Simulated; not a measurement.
Si$_{2}$NH$_{5}$F (charge +1): nudged elastic band

System: Si$_{2}$NH$_{5}$F, charge +1.
Method: RKS PBE-D4/def2-SVP.

One setting was made poor on purpose. It belongs to a series of runs on one base structure; here: band between the two ends. Figures and captions count atoms from 1; the log counts them from 0 in places.

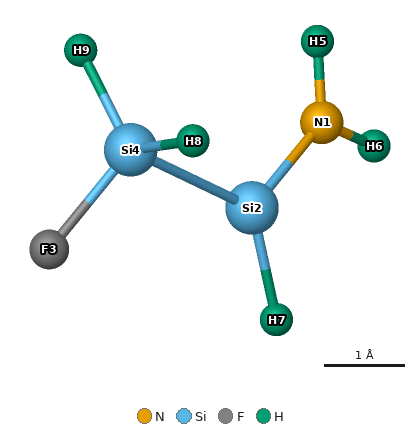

**Figure 1.** The starting structure (ball-and-stick view, seen at a tilt; atoms are numbered from 1 in the order of the input). Bond lengths as drawn: F–Si 1.62 Å, H–N 1.03 Å, H–Si 1.49 to 1.50 Å, N–Si 1.68 Å and Si–Si 2.40 Å.

**Summary**

| quantity | value |
| --- | --- |
| outcome | converged |
| highest image above the start | 1.022 eV |
| highest image above the end | 1.301 eV |
| hardware | 2 threads of Arm Neoverse V2, 24 GiB of memory available, shared host |
| wall time | 2.4 min (CPU time 4.6 min) |
| peak memory | 0.12 GiB |

A deliberately poor setting: straight start. Whether the highest image is a saddle point, and of what order, was not checked.

**Input**
```yaml
crystal:
  periodic: [false, false, false]
  atoms:
    - { symbol: "N", position_ang: [-0.004512, 1.891949, -0.231287] }
    - { symbol: Si, position_ang: [0.733456, 0.386847, -0.123454] }
    - { symbol: F, position_ang: [0.463879, -2.712767, -0.422993] }
    - { symbol: Si, position_ang: [-0.510599, -1.624533, 0.28864] }
    - { symbol: H, position_ang: [-1.014923, 2.055295, -0.136025] }
    - { symbol: H, position_ang: [0.51256, 2.763979, -0.4095] }
    - { symbol: H, position_ang: [2.21015, 0.50755, -0.325259] }
    - { symbol: H, position_ang: [-0.569162, -1.794514, 1.771161] }
    - { symbol: H, position_ang: [-1.820848, -1.473816, -0.411283] }
total_charge: 1
basis:
  gaussian: { orbitals: def2-SVP }
hamiltonian:
  xc: pbe
  dispersion: d4
neb:
  order_check: false
  images: 5
  f_tol: 0.03
  max_iterations: 60
  initial_path: linear
  final_atoms:
    - { symbol: "N", position_ang: [-0.28193843, 1.71020644, -0.8400165] }
    - { symbol: Si, position_ang: [0.20018175, 0.11611895, -0.71623109] }
    - { symbol: F, position_ang: [0.83399071, -0.41480595, -2.09259988] }
    - { symbol: Si, position_ang: [0.04951296, -1.32581254, 1.15805923] }
    - { symbol: H, position_ang: [-0.17838125, 2.26868537, -1.69879702] }
    - { symbol: H, position_ang: [-0.71249526, 2.23826583, -0.07043479] }
    - { symbol: H, position_ang: [1.47888549, -1.68370374, 1.41610783] }
    - { symbol: H, position_ang: [-0.79915427, -2.4462045, 0.64594798] }
    - { symbol: H, position_ang: [-0.59060071, -0.46275987, 2.19796425] }
```

Launched with:
```bash
dft run input.yaml --threads 2 --pin off --max-ram 3072MiB --backend cpu --events-out ev --progress --plain --runs-dir out
```

**Output**
```
Engine: dft, aarch64-unknown-linux-gnu
Functional definition: PBE
  parameter kappa = 0.804
  parameter beta = 0.06672455060314922
  exchange = pbe_x(kappa = kappa, mu = beta*pi^2/3)
  correlation = pbe_c(beta = beta)
1002 factors; their error is unknown
mean field evaluation 1: about -19999.1628 eV, gradient 9.7e1 eV
mean field evaluation 2: about -19875.3198 eV, gradient 2.4e2 eV
mean field evaluation 4: about -20014.5776 eV, gradient 3.4e1 eV
mean field evaluation 8: about -20016.8756 eV, gradient 1.4e-1 eV
mean field evaluation 16: about -20016.7918 eV, gradient 3.3e-4 eV
mean field -20016.79184907 eV, -735.6035325845 hartree, gradient 1.6e-5 eV, S^2 0.000000; 0 other end points of the search recorded, 0 dependent functions left out
the calculation of the forces begins
reference -20016.79188304 eV, -735.6035338328 hartree; 24, 24 occupied and 65, 65 virtual orbitals, 1002 factors
1002 factors; their error is unknown
mean field evaluation 32: about -20017.0691 eV, gradient 1.3e-2 eV
mean field -20017.06909626 eV, -735.6137212309 hartree, gradient 6.5e-5 eV, S^2 0.000000; 0 other end points of the search recorded, 0 dependent functions left out
[... from here on the field's lines of each further geometry are left out, up to the last ...]
NEB iter   1: max|band force component| = 4.134e1 eV/Å  barrier→ = 26.1973 eV  barrier← = 26.4755 eV  Δτ_max = 0.2000 Å  (212 SCF iters)
NEB iter   2: max|band force component| = 1.254e1 eV/Å  barrier→ = 9.0576 eV  barrier← = 9.3358 eV  Δτ_max = 0.2000 Å  (173 SCF iters)
NEB iter   3: max|band force component| = 6.367e0 eV/Å  barrier→ = 5.1311 eV  barrier← = 5.4093 eV  Δτ_max = 0.2000 Å  (167 SCF iters)
NEB iter   4: max|band force component| = 2.785e0 eV/Å  barrier→ = 2.7565 eV  barrier← = 3.0347 eV  Δτ_max = 0.2000 Å  (160 SCF iters)
NEB iter   5: max|band force component| = 1.761e0 eV/Å  barrier→ = 1.5148 eV  barrier← = 1.7930 eV  Δτ_max = 0.1920 Å  (161 SCF iters)
NEB iter   6: max|band force component| = 9.077e-1 eV/Å  barrier→ = 1.1118 eV  barrier← = 1.3900 eV  Δτ_max = 0.1955 Å  (146 SCF iters)
NEB iter   7: max|band force component| = 7.537e-1 eV/Å  barrier→ = 1.0527 eV  barrier← = 1.3309 eV  Δτ_max = 0.1964 Å  (143 SCF iters)
NEB iter   8: max|band force component| = 6.194e-1 eV/Å  barrier→ = 0.9329 eV  barrier← = 1.2111 eV  CI = image 4  Δτ_max = 0.1997 Å  (141 SCF iters)
NEB iter   9: max|band force component| = 4.804e-1 eV/Å  barrier→ = 0.9910 eV  barrier← = 1.2692 eV  CI = image 4  Δτ_max = 0.1926 Å  (146 SCF iters)
NEB iter  10: max|band force component| = 2.529e0 eV/Å  barrier→ = 1.2830 eV  barrier← = 1.5612 eV  CI = image 4  Δτ_max = 0.0994 Å  (148 SCF iters)
NEB iter  11: max|band force component| = 1.906e0 eV/Å  barrier→ = 1.2285 eV  barrier← = 1.5067 eV  CI = image 4  Δτ_max = 0.1973 Å  (141 SCF iters)
NEB iter  12: max|band force component| = 7.359e-1 eV/Å  barrier→ = 1.0999 eV  barrier← = 1.3781 eV  CI = image 4  Δτ_max = 0.1275 Å  (141 SCF iters)
NEB iter  13: max|band force component| = 3.041e-1 eV/Å  barrier→ = 1.0494 eV  barrier← = 1.3276 eV  CI = image 4  Δτ_max = 0.1146 Å  (142 SCF iters)
NEB iter  14: max|band force component| = 4.989e-1 eV/Å  barrier→ = 1.0348 eV  barrier← = 1.3131 eV  CI = image 4  Δτ_max = 0.0569 Å  (140 SCF iters)
NEB iter  15: max|band force component| = 2.135e-1 eV/Å  barrier→ = 1.0299 eV  barrier← = 1.3081 eV  CI = image 4  Δτ_max = 0.0789 Å  (142 SCF iters)
NEB iter  16: max|band force component| = 2.110e-1 eV/Å  barrier→ = 1.0257 eV  barrier← = 1.3039 eV  CI = image 4  Δτ_max = 0.0473 Å  (143 SCF iters)
NEB iter  17: max|band force component| = 9.118e-2 eV/Å  barrier→ = 1.0245 eV  barrier← = 1.3027 eV  CI = image 4  Δτ_max = 0.0155 Å  (143 SCF iters)
NEB iter  18: max|band force component| = 6.464e-2 eV/Å  barrier→ = 1.0242 eV  barrier← = 1.3025 eV  CI = image 4  Δτ_max = 0.0293 Å  (140 SCF iters)
NEB iter  19: max|band force component| = 7.157e-2 eV/Å  barrier→ = 1.0232 eV  barrier← = 1.3014 eV  CI = image 4  Δτ_max = 0.0147 Å  (144 SCF iters)
NEB iter  20: max|band force component| = 4.490e-2 eV/Å  barrier→ = 1.0234 eV  barrier← = 1.3016 eV  CI = image 4  Δτ_max = 0.0294 Å  (142 SCF iters)
NEB iter  21: max|band force component| = 4.201e-2 eV/Å  barrier→ = 1.0232 eV  barrier← = 1.3015 eV  CI = image 4  Δτ_max = 0.0083 Å  (137 SCF iters)
NEB iter  22: max|band force component| = 3.580e-2 eV/Å  barrier→ = 1.0231 eV  barrier← = 1.3013 eV  CI = image 4  Δτ_max = 0.0132 Å  (130 SCF iters)
NEB iter  23: max|band force component| = 1.558e-2 eV/Å  barrier→ = 1.0228 eV  barrier← = 1.3010 eV  CI = image 4  Δτ_max = 0.0143 Å  (236 SCF iters)
the calculation of the forces begins
reference -20015.76077920 eV, -735.5656414655 hartree; 24, 24 occupied and 65, 65 virtual orbitals, 1002 factors
1002 factors; their error is unknown
mean field evaluation 1024: about -20015.7607 eV, gradient 4.7e-4 eV
mean field -20015.76074664 eV, -735.5656402693 hartree, gradient 1.9e-5 eV, S^2 0.000000; 1 other end points of the search recorded, 0 dependent functions left out
the calculation of the forces begins
reference -20015.76077920 eV, -735.5656414655 hartree; 24, 24 occupied and 65, 65 virtual orbitals, 1002 factors
NEB iter  24: max|band force component| = 1.965e-2 eV/Å  barrier→ = 1.0225 eV  barrier← = 1.3007 eV  CI = image 4  Δτ_max = 0.0000 Å  (59 SCF iters)
```

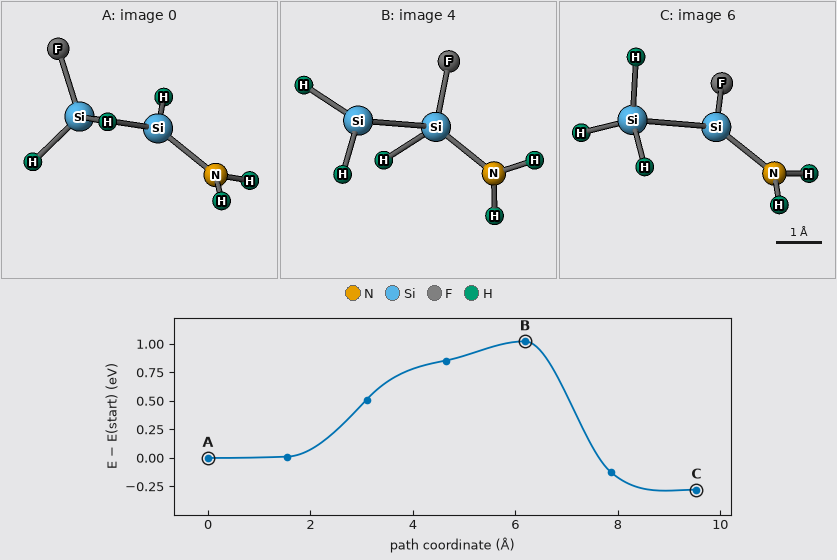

**Figure 2.** Images of the last band (counted from 0; ball-and-stick, seen at a tilt) above the energy along the path; the line is a cubic interpolation that uses the forces. The highest image is number 4, 1.023 eV above the start and 1.301 eV above the end (the climbing image); the end lies 0.278 eV below the start. The path is 9.53 Å long. The band converged in 24 iterations.

```
Total energy: -20015.92716158 eV, -735.5717559054 hartree
Atom 0 at    -0.715711     0.708181    -1.466657 Å, force    -0.002690     0.004936    -0.012666 eV/Å
Atom 1 at     0.183806    -0.362157    -0.532026 Å, force     0.003786    -0.019807    -0.016828 eV/Å
Atom 2 at     0.421382    -1.856155    -1.091008 Å, force    -0.008739     0.015198     0.004741 eV/Å
Atom 3 at    -0.008933    -0.436549     1.770458 Å, force     0.009226     0.007264     0.001493 eV/Å
Atom 4 at    -1.562502     0.443964    -1.980949 Å, force     0.002411    -0.005676     0.000819 eV/Å
Atom 5 at    -0.361855     1.632857    -1.731901 Å, force    -0.001766     0.001332     0.008767 eV/Å
Atom 6 at     1.466604     0.327979    -0.018363 Å, force     0.001690    -0.000105     0.006225 eV/Å
Atom 7 at     0.978698    -1.267418     2.538839 Å, force    -0.000200    -0.002721     0.004754 eV/Å
Atom 8 at    -0.401488     0.809288     2.511608 Å, force    -0.003718    -0.000422     0.002695 eV/Å
Dipole moment:    -0.243088     0.530672     0.550944 e Å
this run last wrote the band of iteration 24 to [file]; this run last wrote the band within `neb.f_tol` of iteration 23 to [file]
```

**The last band as extended XYZ (Å, eV, eV/Å)**
```
9
Properties=species:S:1:pos:R:3:forces:R:3 image=0 energy=-20016.94964
N    -0.0045    1.8919   -0.2313    0.0014  -0.0192   0.0016
Si    0.7335    0.3868   -0.1235   -0.0082   0.0137  -0.0004
F     0.4639   -2.7128   -0.4230   -0.0077   0.0083   0.0048
Si   -0.5106   -1.6245    0.2886    0.0081  -0.0067  -0.0059
H    -1.0149    2.0553   -0.1360    0.0053   0.0010  -0.0003
H     0.5126    2.7640   -0.4095    0.0004   0.0035  -0.0002
H     2.2102    0.5075   -0.3253   -0.0001  -0.0004  -0.0002
H    -0.5692   -1.7945    1.7712   -0.0007   0.0004   0.0002
H    -1.8208   -1.4738   -0.4113    0.0015  -0.0006   0.0005
9
Properties=species:S:1:pos:R:3:forces:R:3 image=1 energy=-20016.93819
N    -0.0672    1.7451   -0.6767   -0.0051   0.0001   0.0078
Si    0.7338    0.4712    0.0681    0.0026   0.0040   0.0006
F     0.1388   -2.5076   -0.6277   -0.0035  -0.0204   0.0014
Si   -0.4371   -1.5661    0.5668    0.0023  -0.0016  -0.0074
H    -1.0724    1.7492   -0.8923   -0.0010   0.0036   0.0021
H     0.3963    2.6147   -0.9745    0.0023   0.0024  -0.0013
H     2.1892    0.7812    0.2164    0.0016   0.0038  -0.0019
H     0.0091   -2.0216    1.9146   -0.0005   0.0060   0.0035
H    -1.8904   -1.2661    0.4053    0.0014   0.0020  -0.0049
9
Properties=species:S:1:pos:R:3:forces:R:3 image=2 energy=-20016.43857
N    -0.1723    1.4307   -1.0608    0.0394   0.0458  -0.0394
Si    0.6653    0.3268   -0.1191   -0.0044   0.1608   0.1581
F     0.2651   -1.4250   -0.6011   -0.2494  -0.0774   0.4174
Si   -0.4066   -1.1530    1.2147    0.0440  -0.0172  -0.0369
H    -1.1733    1.3972   -1.2752   -0.0205   0.0682   0.0939
H     0.2949    2.2455   -1.4677    0.0543   0.0013  -0.2038
H     2.1351    0.4995   -0.0568    0.0816   0.0495  -0.0950
H     0.2927   -2.1179    2.1131    0.0433  -0.0744  -0.0975
H    -1.9009   -1.2038    1.2529    0.0118  -0.1566  -0.1968
9
Properties=species:S:1:pos:R:3:forces:R:3 image=3 energy=-20016.09497
N    -0.3999    1.0760   -1.1744    0.0050  -0.0060   0.0175
Si    0.5731   -0.1832   -0.5725    0.0211   0.0106  -0.0064
F     0.5094   -1.6061   -1.3495   -0.0209  -0.0024   0.0045
Si   -0.2814   -0.7670    1.5895    0.0022   0.0047  -0.0004
H    -1.3570    0.9553   -1.5230   -0.0125   0.0098   0.0470
H     0.0189    1.9525   -1.5055    0.0140  -0.0030  -0.0086
H     1.9523    0.2941   -0.2743    0.0449  -0.0039  -0.0525
H     0.5831   -1.3907    2.6485    0.0032   0.0348   0.0265
H    -1.5986   -0.3308    2.1613   -0.0569  -0.0446  -0.0275
9
Properties=species:S:1:pos:R:3:forces:R:3 image=4 energy=-20015.92713
N    -0.7157    0.7082   -1.4667   -0.0027   0.0049  -0.0127
Si    0.1838   -0.3622   -0.5320    0.0038  -0.0198  -0.0168
F     0.4214   -1.8562   -1.0910   -0.0087   0.0152   0.0047
Si   -0.0089   -0.4365    1.7705    0.0092   0.0073   0.0015
H    -1.5625    0.4440   -1.9809    0.0024  -0.0057   0.0008
H    -0.3619    1.6329   -1.7319   -0.0018   0.0013   0.0088
H     1.4666    0.3280   -0.0184    0.0017  -0.0001   0.0062
H     0.9787   -1.2674    2.5388   -0.0002  -0.0027   0.0048
H    -0.4015    0.8093    2.5116   -0.0037  -0.0004   0.0027
9
Properties=species:S:1:pos:R:3:forces:R:3 image=5 energy=-20017.07156
N    -0.9834    0.3821   -1.5334   -0.0326  -0.0387  -0.0321
Si   -0.2694   -0.6182   -0.4039   -0.1365  -0.0713   0.0336
F    -0.2063   -2.1529   -0.8658   -0.1797  -0.0522  -0.0123
Si    0.8241    0.1319    1.5182    0.2280   0.1086  -0.1078
H    -1.5625    0.0408   -2.3099    0.0946  -0.0575  -0.1894
H    -0.8886    1.4050   -1.5387   -0.1258   0.0166   0.1400
H     1.9039    0.6717    0.6161    0.1687   0.1515   0.3287
H     1.2229   -1.0327    2.3605   -0.0233  -0.0494  -0.0750
H    -0.0406    1.1722    2.1568    0.0066  -0.0075  -0.0857
9
Properties=species:S:1:pos:R:3:forces:R:3 image=6 energy=-20017.22787
N    -1.3149    0.1121   -1.4030    0.0044   0.0052   0.0083
Si   -0.1036   -0.5715   -0.4787   -0.0155   0.0199  -0.0063
F     0.2702   -2.0447   -0.9964    0.0032  -0.0070  -0.0009
Si    1.0301    0.3584    1.3827    0.0027  -0.0015   0.0037
H    -1.7561   -0.3647   -2.2018   -0.0016  -0.0006  -0.0017
H    -1.6995    1.0508   -1.2369    0.0089  -0.0141   0.0010
H     2.4548    0.3772    0.9269   -0.0037  -0.0007   0.0014
H     0.7296   -0.6188    2.4748    0.0015   0.0031  -0.0030
H     0.3895    1.7012    1.5324    0.0001  -0.0044  -0.0026
```
